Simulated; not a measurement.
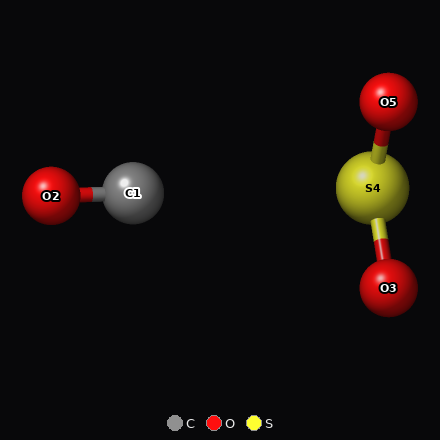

The system is the pair CO···O₂S; the picture shows the reference structure. 
- Coordinates scanned: (1) separation of S4 and C1 along their line in the relaxed pair; (2) sideways slip of C1, O2.
- Nothing is relaxed (both partners rigid).
- The grid has 15 × 15 points.
- Points are written as (first, second).
- All energies are given in kJ/mol relative to the lowest grid point.
- Level of theory: RKS B3LYP-D4/def2-SVPD.

Its coordinates:

```xyz
5

C    -0.2619    0.0375   -1.7730
O    -0.2600    0.3011   -2.8712
O    -0.7085    0.7887    1.7737
S    -0.1175   -0.5118    1.4314
O     1.3479   -0.6154    1.4390
```

Range: separation of S4 and C1 along their line in the relaxed pair from 2.734 to 5.334 Å; sideways slip of C1, O2 from −1.500 to 1.500 Å.

What will the energy surface look like?

Answer. The lowest grid point is at (3.184 Å, 0.000 Å). It is the only kind of minimum in the scanned range. The highest grid point, (2.734 Å, 1.286 Å), lies 14.0 kJ/mol above the lowest. Round the minimum the two coordinates are nearly uncoupled.

```
second ↓, first →  2.734  2.798  2.904  3.035  3.184  3.349  3.528  3.719  3.921  4.134  4.357  4.589  4.829  5.077  5.334
            1.500   13.7   11.4    8.7    6.7    5.5    5.1    5.2    5.5    6.0    6.5    7.0    7.4    7.7    8.1    8.3
            1.286   14.0   11.4    8.3    5.9    4.6    4.2    4.4    4.9    5.5    6.1    6.7    7.1    7.5    7.9    8.2
            1.071   13.8   11.0    7.5    5.0    3.6    3.2    3.5    4.2    5.0    5.7    6.4    6.9    7.4    7.8    8.1
            0.857   13.2   10.2    6.6    3.9    2.5    2.2    2.7    3.6    4.5    5.4    6.1    6.7    7.2    7.6    8.0
            0.643   12.2    9.2    5.5    2.9    1.5    1.4    2.0    3.0    4.1    5.1    5.9    6.5    7.1    7.5    7.9
            0.429   11.2    8.2    4.6    2.0    0.7    0.7    1.4    2.5    3.7    4.8    5.7    6.4    7.0    7.5    7.9
            0.214   10.5    7.5    3.9    1.4    0.2    0.2    1.0    2.2    3.5    4.7    5.6    6.3    6.9    7.4    7.8
            0.000   10.2    7.2    3.7    1.1    0.0    0.0    0.9    2.1    3.4    4.6    5.5    6.3    6.9    7.4    7.8
           −0.214   10.5    7.5    3.9    1.3    0.2    0.2    1.0    2.2    3.5    4.7    5.6    6.3    6.9    7.4    7.8
           −0.429   11.2    8.2    4.6    2.0    0.7    0.7    1.4    2.5    3.7    4.8    5.7    6.4    7.0    7.5    7.9
           −0.643   12.2    9.1    5.5    2.8    1.5    1.4    2.0    3.0    4.1    5.1    5.9    6.5    7.1    7.5    7.9
           −0.857   13.1   10.1    6.5    3.9    2.5    2.2    2.7    3.6    4.5    5.4    6.1    6.7    7.2    7.6    8.0
           −1.071   13.8   10.9    7.5    4.9    3.6    3.2    3.5    4.2    5.0    5.7    6.4    6.9    7.4    7.8    8.1
           −1.286   13.9   11.3    8.2    5.9    4.6    4.2    4.4    4.9    5.5    6.1    6.7    7.1    7.5    7.9    8.2
           −1.500   13.6   11.4    8.7    6.6    5.5    5.0    5.2    5.5    6.0    6.5    7.0    7.4    7.7    8.1    8.3
```

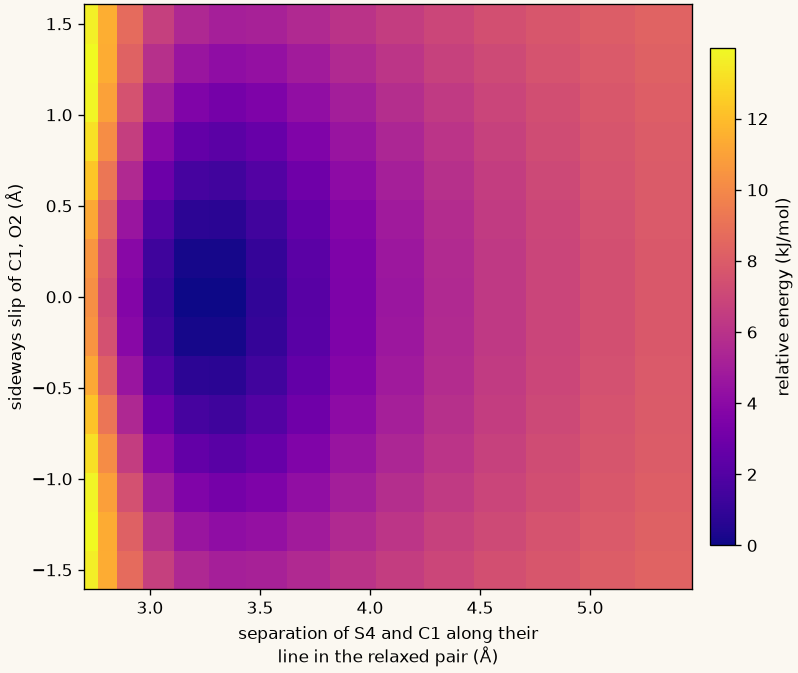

The picture shows one coloured cell a grid point.

Each point was launched as `dft run input.yaml --threads 1 --pin off --max-ram 2560MiB --backend cpu --events-out ev --progress --plain --runs-dir out`. Time for the 225 points that were run: 9.3 min on 1 thread of Intel(R) Xeon(R) 6975P-C (Granite Rapids) (shared host).
